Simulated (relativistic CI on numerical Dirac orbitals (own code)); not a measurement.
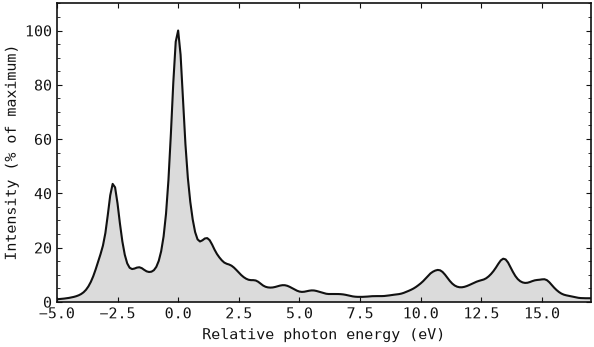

L₂,₃ X-ray absorption of nominal Fe³⁺ (d⁵) with Δ = 4.3, U_dd = 6.4, U_pd = 7.3, 10Dq = 1.8 (ligand 0.1), V(eg) = 3.4, V(t2g) = −1.43 eV, final-state hopping scaled by 1. Charge-transfer multiplet model of a cubic metal–ligand cluster, up to 2 ligand holes (L), atomic integrals computed for Dirac–Coulomb–Breit ions and scaled by 0.9, 20 K, Voigt broadening (Lorentzian 0.4 eV, Gaussian 0.3 eV). Energies are counted from the highest peak in the lower part of the range.

### What does the figure show?

The main maxima lie at −2.7 eV (43), −1.6 eV (13), 0.0 eV (100), 1.2 eV (23), 10.7 eV (12), 13.4 eV (16) and 15.1 eV (8), heights in % of the largest. The features below about 8 eV belong to the L₃ edge, those above mostly to the L₂ edge. The ground state is 72 % d⁵, 26 % d⁶L and 2 % d⁷L², with 5.29 d electrons and S = 2.49.
